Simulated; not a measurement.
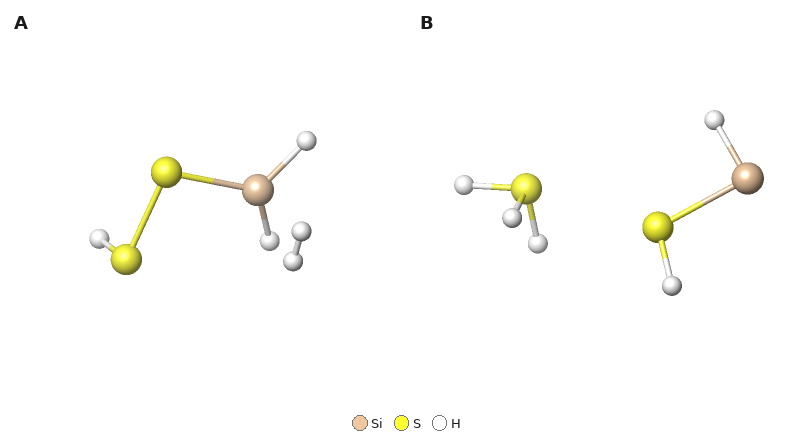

2 stationary structures of one formula. Charge +1, singlet. Geometries: PBE0-D4/def2-TZVP. Electronic energies: PBE-D4/def2-TZVPP, without zero-point energy. No frequency run is at hand to confirm each as a minimum. Each is one conformer, not always the lowest.

> Which is lowest in energy, and by how much?

A is lowest (C1); B lies 46.2 kJ/mol above it.

Give E(B) − E(A) in kJ/mol at these levels too: PBE0-D4/def2-TZVPP; r2SCAN-D4/def2-TZVPP; PBE-D4/def2-TZVPP; B3LYP-D4/def2-TZVPP; PBE0-D4/def2-TZVP; RHF-CCSD(T) (frozen core)/def2-TZVPP; ωB97M-V/def2-TZVPP.

```csv
level,E(B) − E(A) (kJ/mol)
PBE0-D4/def2-TZVPP,+46.8
r2SCAN-D4/def2-TZVPP,+52.7
PBE-D4/def2-TZVPP,+46.2
B3LYP-D4/def2-TZVPP,+40.2
PBE0-D4/def2-TZVP,+48.5
RHF-CCSD(T) (frozen core)/def2-TZVPP,+32.4
ωB97M-V/def2-TZVPP,+38.4
```

Cost: 14 timed runs behind this (inputs of 8 atoms) needed 1.6 to 96 s of wall time each (median 4.1 s), on 2 threads of Arm Neoverse V2. The hosts were shared with other jobs. The program was a development build.
